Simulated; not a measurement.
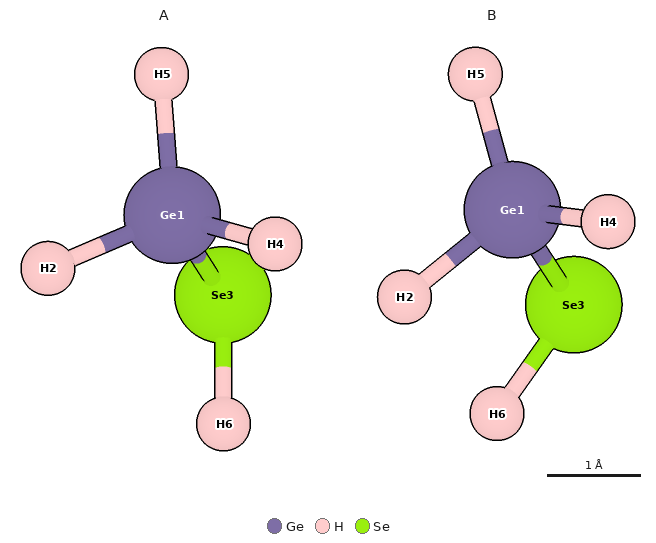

Two geometries of GeH4Se, drawn at one scale. One is the start of a relaxation, the other its converged end. Style: ball-and-stick. Shown from a free direction.

These are results of RKS PBE-D4/def2-SVP, not measurements. Settings: no spin polarisation; force threshold 0.03 eV/Å; at most 50 steps.

Which geometry has the lower energy?

Answer. Structure A is the relaxed one. The run was meant to prepare an end point of a later path (reaction) calculation, from a guessed geometry; whether the relaxed structure still is that end point isn't judged here. The energy falls by 0.197 eV in 7 accepted moves (9 points after the start). Largest force component: 0.6 eV/Å at the start, 0.0029 eV/Å at the end. The line search rejected the trial steps at points 5, 8 of the run, counted from 0. The largest move after the best rigid fit is that of H6, 0.60 Å. By element the largest moves are H 0.60 Å, Se 0.31 Å, Ge 0.15 Å. Near-neighbour distances that change, for instance: Ge1–H2 1.513 → 1.551 Å, Ge1–Se3 2.385 → 2.378 Å, Ge1–H4 1.546 → 1.551 Å, Se3–H6 1.482 → 1.486 Å. Bond angles that change, for instance: H2–Ge1–Se3 90.7° → 110.8°, Se3–Ge1–H5 110.8° → 104.6°, H2–Ge1–H4 114.3° → 109.7°. Among other motions, groups turn about Ge1–Se3 by about 40°. Cost: 8.5 s on 2 threads of Intel(R) Xeon(R) Platinum 8488C (Sapphire Rapids), on a shared host, peak memory 0.14 GiB.
